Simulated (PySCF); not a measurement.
# C$_{2}$H$_{8}$BF$_{2}$NSi (SMILES CN(C)[SiH2]B(F)F): what the fields show

```xyz
15

C    -0.7934    0.8400    1.0068
N    -0.4691   -0.2668    0.1405
C    -1.5392   -1.2186   -0.0172
Si    0.8121   -0.1559   -1.0251
B     2.4461    0.7112   -0.1850
F     3.5503    0.8980   -0.8841
F     2.4837    1.1271    1.0686
H    -1.6367    1.4520    0.6267
H     0.0722    1.5048    1.1372
H    -1.0786    0.4785    2.0123
H    -1.2096   -2.0788   -0.6196
H    -1.8629   -1.6065    0.9664
H    -2.4348   -0.7865   -0.5097
H     1.1498   -1.5427   -1.4757
H     0.4983    0.6216   -2.2787
```

Geometry: PBE0-D3(BJ)/def2-SVP.

Level of theory: PySCF 2.14.0, PBE0/pcSseg-1, SCF density, gas phase, non-relativistic.

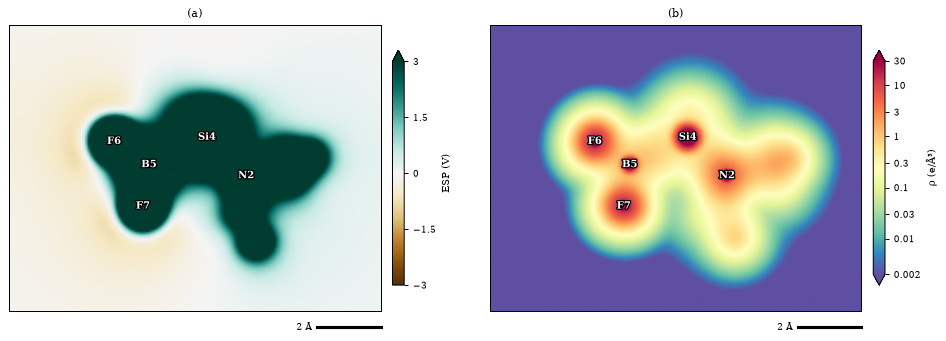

Figure 1. (a) molecular electrostatic potential; (b) total electron density on the plane of atoms Si4, B5 and F6.

Q: What does the map show?

A: The plane passes through N, Si, B and F nuclei.
B–F (1.32 Å): ρ is about 2.2 e/Å³ halfway.
Si–N (1.74 Å): the density is about 1.1 e/Å³ at the midpoint.
Si–B (2.03 Å): the density is about 0.8 e/Å³ at the midpoint.
In this plane, outside the dense part of the molecule, the potential is most negative (−0.8 V) near F6.

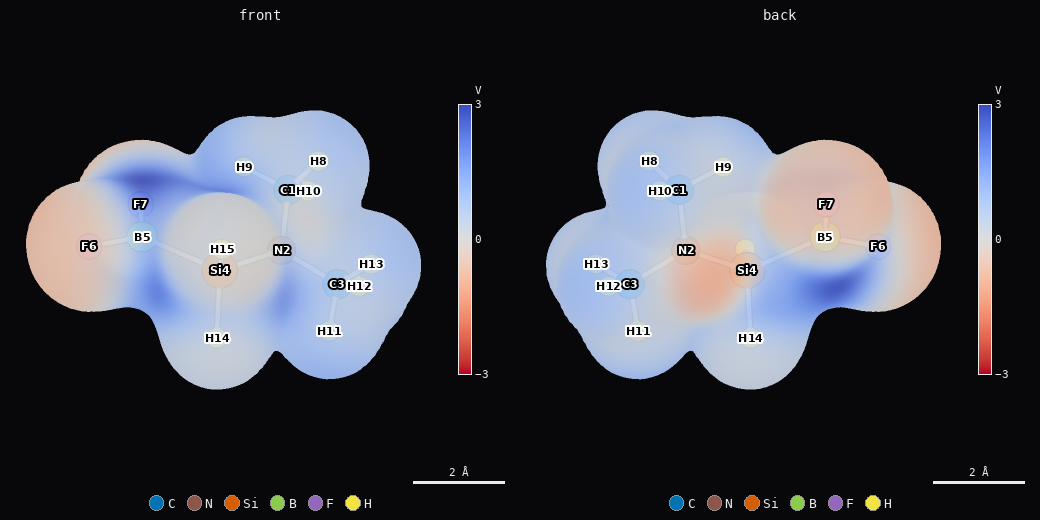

Figure 2. The electrostatic potential painted on the density surface at 0.004 e/bohr³, seen from the front and from behind; the colour scale runs from red (negative) to blue (positive).

Q: Describe the electrostatic potential map.

A: The most negative region (about −1.0 V, or −23 kcal/mol for a unit charge) lies over N2, the most positive (about +2.6 V, or +60 kcal/mol for a unit charge) over B5.

Q: How polar is the molecule by this calculation?

A: Its dipole moment is 1.75 D.

Run time: the PBE0/pcSseg-1 NMR shielding run behind this (15 atoms in its input) needed 45 s (wall time) on one thread of Arm Neoverse N1, with a peak memory of 0.79 GiB. The host was shared, so the time is rough.
